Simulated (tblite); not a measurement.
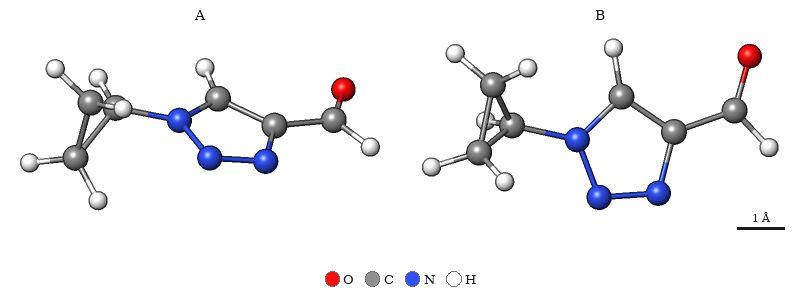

Two geometries of C6H7N3O, drawn at one scale. One is the start of a relaxation, the other its converged end. A ball-and-stick model, seen at a tilt.

All numbers below come from GFN2-xTB geometry optimisation, gas phase (tblite 0.8.0). 

Question: Which of the two is the end point?

Answer: Structure A is the relaxed one. The atom that moves furthest after the best rigid fit is an N atom (1.50 Å). By element the largest moves are N 1.50 Å, O 1.35 Å, H 1.32 Å, C 0.54 Å. Among the contacts that change: C–N 1.478 → 1.418 Å, N–N 1.319 → 1.269 Å, C–O 1.228 → 1.206 Å, C–C 1.429 → 1.452 Å. Among the angles between lasting bonds that change: C–N–C 124.4° → 128.4°, N–C–C 122.0° → 118.2°, N–C–C 121.5° → 118.1°. Groups turn about C–N by about 85°. The energy falls by 6.87 kcal/mol in 131 geometry steps. The run took 0.9 s on 1 thread of Arm Neoverse V1 (shared host).
